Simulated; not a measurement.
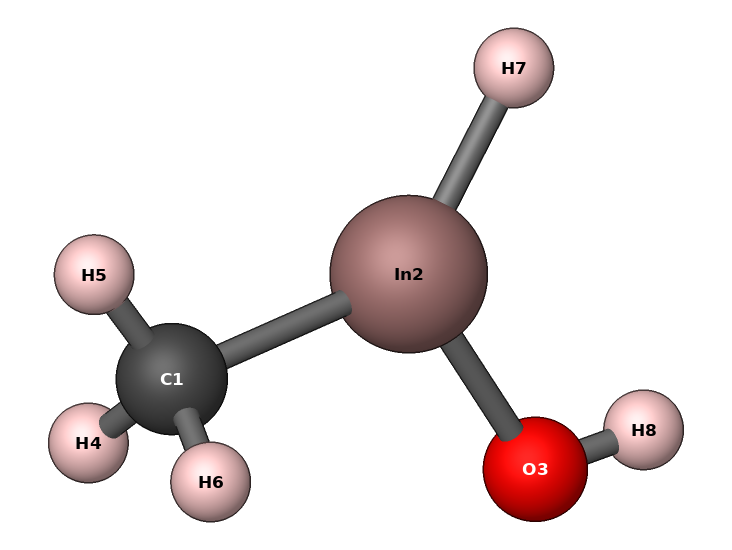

The questions are on Mulliken charges. Computed geometry: PBE0-D4/def2-TZVP optimisation. No frequency run is at hand to confirm it as a minimum. Properties computed with RKS PBE0-D4/def2-TZVP, core potentials on In.

### Which atom carries the highest charge (most positive or least negative)?

In2 (0.70 e).

### And the lowest?

O3 (−0.69 e).

Give the Mulliken charges atom by atom.

```
atom  value (e)
  C1      −0.66
 In2       0.70
  O3      −0.69
  H4       0.15
  H5       0.15
  H6       0.15
  H7      −0.09
  H8       0.30
```

Mulliken values depend strongly on the basis set and can even reverse the polarity of a bond.

Cost: the PBE0-D4/def2-TZVP relaxation behind this (8 atoms in its input) took 18 s on 2 threads of Arm Neoverse V2. The host was shared, so the time is rough. The program was a development build.
